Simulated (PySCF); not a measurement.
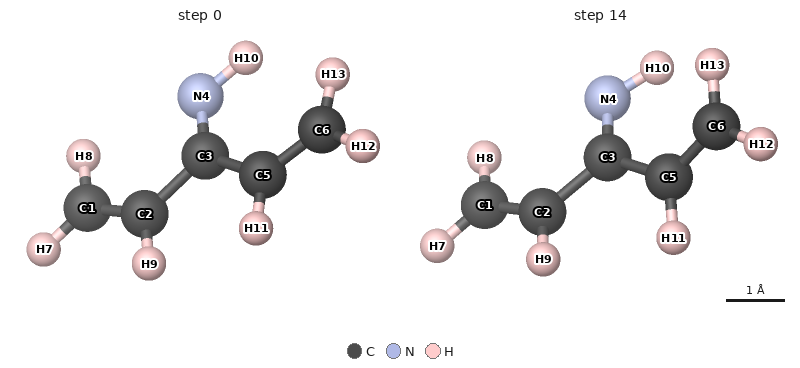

The structure of C$_{5}$H$_{7}$N before (left) and after (right) a relaxation, at one scale.

A ball-and-stick model, seen at a tilt.

The start comes from GFN2-xTB. Its atoms were then displaced at random by about 0.01 Å.

Computed with PBE0-D3(BJ)/def2-SVP geometry optimisation, gas phase in PySCF. 

What changed between the two?

The atom that moves furthest after the best rigid fit is H13 (0.53 Å). Largest moves by element: H 0.53 Å, C 0.19 Å, N 0.17 Å. Near-neighbour distances that change, for instance: C1–H7 1.060 → 1.092 Å, C5–H11 1.067 → 1.096 Å, N4–H10 1.051 → 1.024 Å, C6–H12 1.068 → 1.092 Å. Bond angles that change, for instance: N4–C3–C5 129.0° → 125.0°, C2–C3–N4 115.7° → 119.6°, C5–C6–H13 124.2° → 121.7°. Among other motions, groups turn about C3–C5 by about 25°. After 14 geometry steps the energy has fallen by 0.142 eV.

The PBE0-D3(BJ)/def2-SVP geometry optimisation behind this (13 atoms in its input) took 38 s of wall time on one thread of AMD EPYC 9R45, with a peak memory of 0.5 GiB. The host was shared, so the time is rough.
